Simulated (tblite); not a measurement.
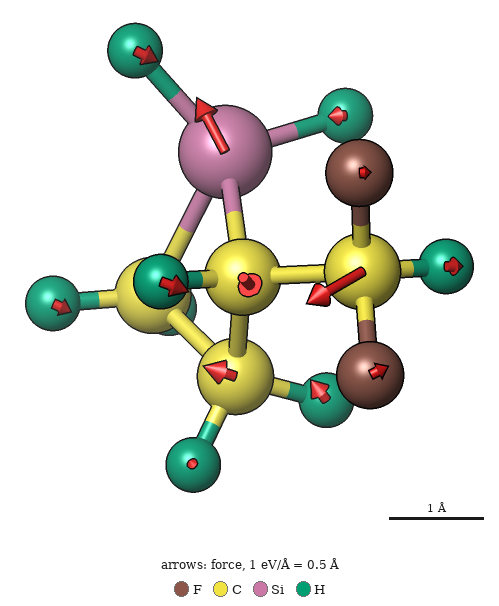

Starting geometry of C₄H₈F₂Si with the computed forces as red arrows. A ball-and-stick model, seen from a free direction.

These are results of GFN2-xTB geometry optimisation, gas phase (tblite 0.8.0), not measurements. 

> Is this structure relaxed? If not, where do the atoms go?

It isn't relaxed: the largest force vector, on a C atom, is 1.71 eV/Å. The final displacements have little in common with the starting forces (cosine between the two patterns 0.17). The energy falls by 26.4 kJ/mol in 67 geometry steps. The largest moves after the best rigid fit, 0.54 Å, are those of H atoms. By element the largest moves are H 0.54 Å, F 0.44 Å, C 0.22 Å, Si 0.20 Å. Some distances before and after: C–Si 1.889 → 1.923 Å, H–Si 1.492 → 1.460 Å, C–C 1.573 → 1.543 Å, C–H 1.081 → 1.101 Å. Among the angles between lasting bonds that change: H–Si–H 117.5° → 112.3°, C–C–H 112.4° → 107.5°, C–C–C 95.5° → 100.0°. Among other motions, torsion angles change about C–C by about 20°, C–C by about 20°.

Cost: the GFN2-xTB geometry optimisation behind this (15 atoms in its input) took 0.64 s on one thread of Arm Neoverse N1, with a peak memory of 0.18 GiB. The host was shared with other jobs, which can slow a run.
